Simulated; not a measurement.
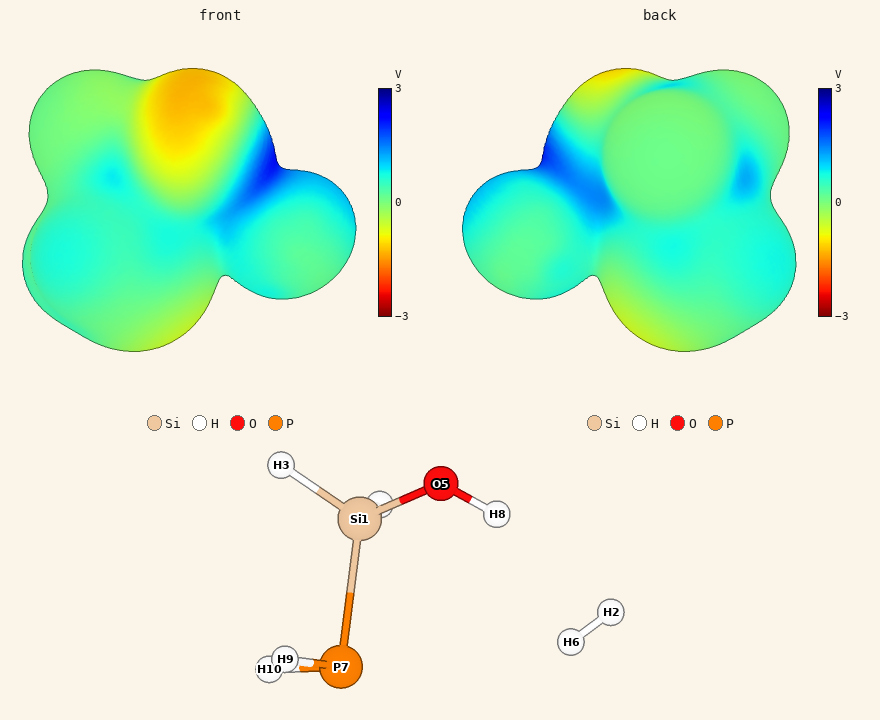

H5OPSi···H2. The electrostatic potential painted on the density surface at 0.002 e/bohr³, seen from the front and from behind; red is negative and blue positive. The bare structure is drawn below in the same view.

The product side of a reaction path; geometry: PBE0-D4/def2-TZVP.

These are results of an electronic-structure code, RKS PBE0-D4/def2-TZVPP, not measurements.

```xyz
10

Si   -0.1663   -0.7934    0.7249
H     1.1526    2.9570   -0.0491
H    -0.0040   -2.2338    1.0320
H    -1.1687   -0.1952    1.6516
O     1.3313   -0.1370    0.9242
H     0.7622    2.5579   -0.5469
P    -0.9280   -0.3772   -1.3570
H     1.4323    0.7906    0.7021
H    -0.2704   -1.4869   -1.9494
H    -2.1412   -1.0820   -1.1324
```

> Describe the electrostatic potential map.

The most negative region (about −1.3 V, or −30 kcal/mol for a unit charge) lies over O5, the most positive (about +2.1 V, or +48 kcal/mol for a unit charge) over H8. O5 is a likely acceptor of a hydrogen bond.

Cost: the PBE0-D4/def2-TZVPP run behind this (10 atoms in its input) took 1.8 s on 4 threads of Arm Neoverse V1. Command: `dft run in.yaml --threads 4 --pin off --events-out ev --progress --plain --max-ram 9574MiB`. The host was shared, so the time is rough. The program was a development build.
